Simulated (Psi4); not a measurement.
# Energy and gradient calculation, with input and output: Si$_{2}$H$_{3}$F$_{3}$

The run: energy and gradient calculation of Si$_{2}$H$_{3}$F$_{3}$, SMILES F[SiH2][SiH](F)F. Method and program: HF/def2-TZVPP, RHF (Psi4 1.11).

The geometry comes from this level: PBE0-D4/def2-TZVP.

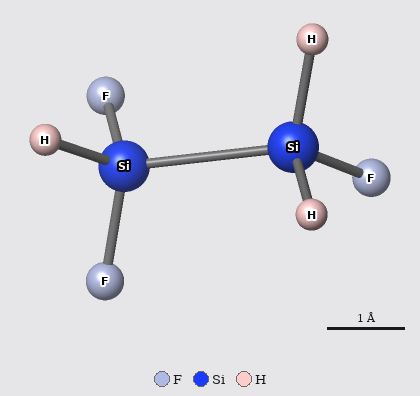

*The structure as given in the input (ball-and-stick view, seen at a tilt).*

Bond lengths as drawn: F–Si 1.59 to 1.60 Å, H–Si 1.48 to 1.49 Å and Si–Si 2.35 Å.

### Input file (job.py)
```python
import psi4

psi4.set_memory('1600 MB')
psi4.set_num_threads(1)
psi4.core.set_output_file('f3h3si2.out', False)

molecule = psi4.geometry("""
0 1
F     -1.752500    -0.043100     1.476300
Si    -0.254300     0.392800     1.115300
Si     0.291500    -0.342300    -1.054400
F      0.153800    -1.925100    -1.140300
F     -0.725000     0.280100    -2.108500
H     -0.160100     1.872900     1.192400
H      0.668000    -0.214800     2.108000
H      1.663600     0.013900    -1.488500
units angstrom
symmetry c1
""")

psi4.set_options(dict(basis='def2-TZVPP', reference='rhf', scf_type='df', guess='sap'))

e_tot = psi4.gradient("scf")
print('gradient / Eh bohr^-1')
print(e_tot.np.round(6))
```

Launch command:
```bash
python job.py
```

### Output
```
gradient() will perform analytic gradient computation.

   => Loading Basis Set <=

    Name: DEF2-TZVPP
    Role: ORBITAL
    Keyword: BASIS

         ---------------------------------------------------------
                                   SCF
                              RHF Reference
                        1 Threads,   1525 MiB Core
         ---------------------------------------------------------

  ==> Geometry <==

    Molecular point group: c1
    Full point group: C1

    Geometry (in Angstrom), charge = 0, multiplicity = 1:

       Center              X                  Y                   Z               Mass
    ------------   -----------------  -----------------  -----------------  -----------------
         F           -1.399680646968     0.206728853634     1.736230473316    18.998403162730
         SI           0.098519353032     0.642628853634     1.375230473316    27.976926534650
         SI           0.644319353032    -0.092471146366    -0.794469526684    27.976926534650
         F            0.506619353032    -1.675271146366    -0.880369526684    18.998403162730
         F           -0.372180646968     0.529928853634    -1.848569526684    18.998403162730
         H            0.192719353032     2.122728853634     1.452330473316     1.007825032230
         H            1.020819353032     0.035028853634     2.367930473316     1.007825032230
         H            2.016419353032     0.263728853634    -1.228569526684     1.007825032230

  Running in c1 symmetry.

  Rotational constants: A =      0.15791  B =      0.05832  C =      0.05384 [cm^-1]
  Rotational constants: A =   4733.89874  B =   1748.36837  C =   1614.12458 [MHz]
  Nuclear repulsion =  306.209348747480135

  Charge       = 0
  Multiplicity = 1
  Electrons    = 58
  Nalpha       = 29
  Nbeta        = 29

  ==> Algorithm <==

  SCF Algorithm Type is DF.
  DIIS enabled.
  MOM disabled.
  Fractional occupation disabled.
  Guess Type is SAP.
  Energy threshold   = 1.00e-08
  Density threshold  = 1.00e-08
  Integral threshold = 1.00e-12

  ==> Primary Basis <==

  Basis Set: DEF2-TZVPP
    Blend: DEF2-TZVPP
    Number of shells: 79
    Number of basis functions: 219
    Number of Cartesian functions: 249
    Spherical Harmonics?: true
    Max angular momentum: 3

   => Loading Basis Set <=

    Name: (DEF2-TZVPP AUX)
    Role: JKFIT
    Keyword: DF_BASIS_SCF

  ==> Integral Setup <==

  DFHelper Memory: AOs need 0.183 GiB; user supplied 1.118 GiB.
  SCF_SUBTYPE=INCORE selected. In-core MEM_DF algorithm will be used.
  Using in-core AOs.

  ==> MemDFJK: Density-Fitted J/K Matrices <==

    J tasked:                   Yes
    K tasked:                   Yes
    wK tasked:                   No
    Memory [MiB]:              1144
    Algorithm:                 Core
    Schwarz Cutoff:           1E-12
    Mask sparsity (%):      11.4051
    Fitting Condition:        1E-10

   => Auxiliary Basis Set <=

  Basis Set: (DEF2-TZVPP AUX)
    Blend: DEF2-UNIVERSAL-JKFIT
    Number of shells: 169
    Number of basis functions: 541
    Number of Cartesian functions: 649
    Spherical Harmonics?: true
    Max angular momentum: 4

  Minimum eigenvalue in the overlap matrix is 1.9757403698E-03.
  Reciprocal condition number of the overlap matrix is 3.8484019486E-04.
    Using symmetric orthogonalization.

  ==> Pre-Iterations <==

  ==> SAP guess <==

   => Molecular Quadrature <=

    Radial Scheme          =       TREUTLER
    Pruning Scheme         =           NONE
    Nuclear Scheme         =       TREUTLER

    Blocking Scheme        =         OCTREE
    BS radius alpha        =              1
    Pruning alpha          =              1
    Radial Points          =             75
    Spherical Points       =            302
    Total Points           =         173252
    Total Blocks           =           1361
    Max Points             =            256
    Max Functions          =            207
    Weights Tolerance      =       1.00E-15

   -------------------------------------------------------
    Irrep   Nso     Nmo     Nalpha   Nbeta   Ndocc  Nsocc
   -------------------------------------------------------
     A        219     219      29      29      29       0
   -------------------------------------------------------
    Total     219     219      29      29      29       0
   -------------------------------------------------------

  ==> Iterations <==

                           Total Energy        Delta E     RMS |[F,P]|

   @DF-RHF iter   1:  -877.82851303945358   -8.77829e+02   5.79489e-03 ADIIS/DIIS
   @DF-RHF iter   2:  -878.26057231748325   -4.32059e-01   1.35709e-03 ADIIS/DIIS
   @DF-RHF iter   3:  -878.28250565140104   -2.19333e-02   4.49113e-04 ADIIS/DIIS
   @DF-RHF iter   4:  -878.28498417267633   -2.47852e-03   1.05652e-04 ADIIS/DIIS
   @DF-RHF iter   5:  -878.28518738544085   -2.03213e-04   1.98677e-05 DIIS
   @DF-RHF iter   6:  -878.28520475220444   -1.73668e-05   3.83973e-06 DIIS
   @DF-RHF iter   7:  -878.28520571013405   -9.57930e-07   9.72700e-07 DIIS
   @DF-RHF iter   8:  -878.28520574891047   -3.87764e-08   4.14623e-07 DIIS
   @DF-RHF iter   9:  -878.28520575396567   -5.05520e-09   9.66657e-08 DIIS
   @DF-RHF iter  10:  -878.28520575440893   -4.43265e-10   1.67584e-08 DIIS
   @DF-RHF iter  11:  -878.28520575443110   -2.21689e-11   4.39372e-09 DIIS
  Energy and wave function converged.

  ==> Post-Iterations <==

    Orbital Energies [Eh]
    ---------------------

    Doubly Occupied:

       1A    -68.856244     2A    -68.828008     3A    -26.304076
       4A    -26.304057     5A    -26.296570     6A     -6.197658
       7A     -6.173877     8A     -4.305674     9A     -4.304793
      10A     -4.303815    11A     -4.281033    12A     -4.280129
      13A     -4.280113    14A     -1.615375    15A     -1.597183
      16A     -1.596750    17A     -0.815150    18A     -0.776615
      19A     -0.726972    20A     -0.706372    21A     -0.702791
      22A     -0.680011    23A     -0.677065    24A     -0.671009
      25A     -0.654262    26A     -0.644153    27A     -0.567148
      28A     -0.503470    29A     -0.432962

    Virtual:

      30A      0.072752    31A      0.100049    32A      0.136712
      33A      0.162742    34A      0.182097    35A      0.205894
      36A      0.211238    37A      0.241251    38A      0.251043
      39A      0.267100    40A      0.293151    41A      0.310959
      42A      0.349094    43A      0.375060    44A      0.381679
      45A      0.430458    46A      0.431500    47A      0.444570
      48A      0.474066    49A      0.485912    50A      0.530452
      51A      0.574235    52A      0.591503    53A      0.613948
      54A      0.621214    55A      0.661388    56A      0.677083
      57A      0.697426    58A      0.758287    59A      0.793031
      60A      0.823354    61A      0.825749    62A      0.844658
      63A      0.862218    64A      0.895446    65A      0.902140
      66A      0.959214    67A      0.964370    68A      0.980524
      69A      1.016636    70A      1.036027    71A      1.052487
      72A      1.069075    73A      1.087038    74A      1.092049
      75A      1.099680    76A      1.141146    77A      1.165266
      78A      1.189150    79A      1.197403    80A      1.234304
      81A      1.239042    82A      1.252420    83A      1.265656
      84A      1.271899    85A      1.283423    86A      1.368248
      87A      1.372014    88A      1.402452    89A      1.402920
      90A      1.461939    91A      1.490684    92A      1.511271
      93A      1.547704    94A      1.565580    95A      1.568979
      96A      1.570855    97A      1.615661    98A      1.624957
      99A      1.642374   100A      1.695502   101A      1.786943
     102A      1.792439   103A      1.817803   104A      1.844131
     105A      1.866569   106A      1.894976   107A      1.960707
     108A      2.103852   109A      2.346647   110A      2.349600
     111A      2.367631   112A      2.396025   113A      2.404017
     114A      2.466571   115A      2.708547   116A      2.716992
     117A      2.765730   118A      2.770627   119A      2.829049
     120A      2.835888   121A      2.885356   122A      2.927590
     123A      2.972408   124A      2.998373   125A      3.103751
     126A      3.111956   127A      3.497148   128A      3.530433
     129A      3.575103   130A      3.585570   131A      3.598672
     132A      3.641942   133A      3.723651   134A      3.723771
     135A      3.783368   136A      3.783760   137A      3.796446
     138A      3.797109   139A      3.825160   140A      3.842535
     141A      3.846054   142A      3.878060   143A      3.906747
     144A      3.975138   145A      4.023585   146A      4.051804
     147A      4.109868   148A      4.114896   149A      4.148110
     150A      4.172249   151A      4.216687   152A      4.259996
     153A      4.298395   154A      4.311559   155A      4.333469
     156A      4.392976   157A      4.402186   158A      4.423178
     159A      4.459752   160A      4.757427   161A      4.799137
     162A      4.844036   163A      4.885393   164A      4.924668
     165A      4.932177   166A      4.970819   167A      4.982698
     168A      5.343258   169A      5.532497   170A      5.548026
     171A      5.660549   172A      5.688867   173A      6.828260
     174A      6.891166   175A      6.897090   176A      6.982541
     177A      7.063555   178A      7.264281   179A      7.367171
     180A      7.372292   181A      7.382440   182A      7.382810
     183A      7.385227   184A      7.392030   185A      7.394285
     186A      7.404698   187A      7.406808   188A      7.415075
     189A      7.424126   190A      7.443830   191A      7.451247
     192A      7.487160   193A      7.494599   194A      7.500299
     195A      7.538163   196A      7.565014   197A      7.699413
     198A      7.842054   199A      7.946483   200A      8.900681
     201A      8.920979   202A      8.933782   203A      8.949000
     204A      8.955183   205A      8.983158   206A      9.202234
     207A      9.204483   208A      9.226411   209A      9.243542
     210A      9.250883   211A      9.309715   212A      9.379462
     213A      9.508094   214A      9.640495   215A     12.233876
     216A     12.418517   217A     58.730443   218A     58.789888
     219A     58.813076

    Final Occupation by Irrep:
              A
    DOCC [    29 ]
    NA   [    29 ]
    NB   [    29 ]

  @DF-RHF Final Energy:  -878.28520575443110

   => Energetics <=

    Nuclear Repulsion Energy =            306.2093487474801350
    One-Electron Energy =               -1832.8224362736707462
    Two-Electron Energy =                 648.3278817717595075
    Total Energy =                       -878.2852057544311037

Computation Completed

Properties will be evaluated at   0.000000,   0.000000,   0.000000 [a0]

Properties computed using the SCF density matrix

 Multipole Moments:

 ------------------------------------------------------------------------------------
     Multipole            Electronic (a.u.)      Nuclear  (a.u.)        Total (a.u.)
 ------------------------------------------------------------------------------------

 L = 1.  Multiply by 2.5417464519 to convert [e a0] to [Debye]
 Dipole X            :         -3.3965762            4.2377533            0.8411771
 Dipole Y            :         -2.6818178            3.1675089            0.4856910
 Dipole Z            :         -3.0335880            3.3787688            0.3451808
 Magnitude           :                                                    1.0308368

 ------------------------------------------------------------------------------------

	total time  =         12 seconds =       0.20 minutes

         ------------------------------------------------------------
                                   SCF GRAD
         ------------------------------------------------------------

  ==> Geometry <==

    Molecular point group: c1
    Full point group: C1

    Geometry (in Angstrom), charge = 0, multiplicity = 1:

       Center              X                  Y                   Z               Mass
    ------------   -----------------  -----------------  -----------------  -----------------
         F           -1.399680646968     0.206728853634     1.736230473316    18.998403162730
         SI           0.098519353032     0.642628853634     1.375230473316    27.976926534650
         SI           0.644319353032    -0.092471146366    -0.794469526684    27.976926534650
         F            0.506619353032    -1.675271146366    -0.880369526684    18.998403162730
         F           -0.372180646968     0.529928853634    -1.848569526684    18.998403162730
         H            0.192719353032     2.122728853634     1.452330473316     1.007825032230
         H            1.020819353032     0.035028853634     2.367930473316     1.007825032230
         H            2.016419353032     0.263728853634    -1.228569526684     1.007825032230

  Nuclear repulsion =  306.209348747480135

  ==> Basis Set <==

  Basis Set: DEF2-TZVPP
    Blend: DEF2-TZVPP
    Number of shells: 79
    Number of basis functions: 219
    Number of Cartesian functions: 249
    Spherical Harmonics?: true
    Max angular momentum: 3

  ==> DFJKGrad: Density-Fitted SCF Gradients <==

    Gradient:                    1
    J tasked:                  Yes
    K tasked:                  Yes
    wK tasked:                  No
    Integrals threads:           1
    Memory [MiB]:             1144
    Schwarz Cutoff:          1E-12
    Fitting Condition:       1E-10

   => Auxiliary Basis Set <=

  Basis Set: (DEF2-TZVPP AUX)
    Blend: DEF2-UNIVERSAL-JKFIT
    Number of shells: 169
    Number of basis functions: 541
    Number of Cartesian functions: 649
    Spherical Harmonics?: true
    Max angular momentum: 4

  -Total Gradient:
     Atom            X                  Y                   Z
    ------   -----------------  -----------------  -----------------
       1       -0.015200256551    -0.004462699322     0.003562315481
       2        0.010903538616     0.000455751033    -0.008753990307
       3        0.005990484513     0.008759821084     0.014605538946
       4       -0.000962789595    -0.016605859871    -0.000031898221
       5       -0.010547476106     0.007393149767    -0.010588388945
       6        0.000788709430     0.004990362078     0.000001033164
       7        0.003522075404    -0.001929357843     0.003019601825
       8        0.005505714285     0.001398833069    -0.001814211936

	total time  =          7 seconds =       0.12 minutes
```

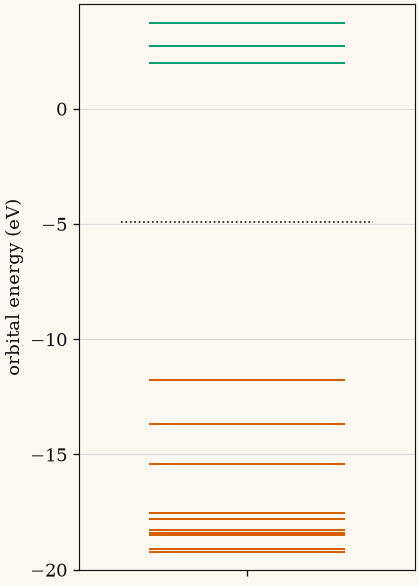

*Orbital energies near the frontier; the dotted line parts filled from empty levels, and levels within 0.02 eV of each other stand side by side.*

Highest filled −11.78 eV, lowest empty 1.98 eV, 13.76 eV apart.

### Key numbers

```json
{"quantity": "outcome", "value": "converged"}
{"quantity": "total energy", "value": "−878.285206 hartree"}
{"quantity": "basis functions", "value": "219"}
{"quantity": "largest force", "value": "0.928 eV/Å"}
{"quantity": "HOMO", "value": "−11.78 eV"}
{"quantity": "LUMO", "value": "1.98 eV"}
{"quantity": "dipole moment", "value": "2.62 D"}
{"quantity": "hardware", "value": "1 thread of AMD EPYC 7571, 16 GiB of memory available, shared host"}
{"quantity": "wall time", "value": "22 s"}
{"quantity": "peak memory", "value": "0.44 GiB"}
```
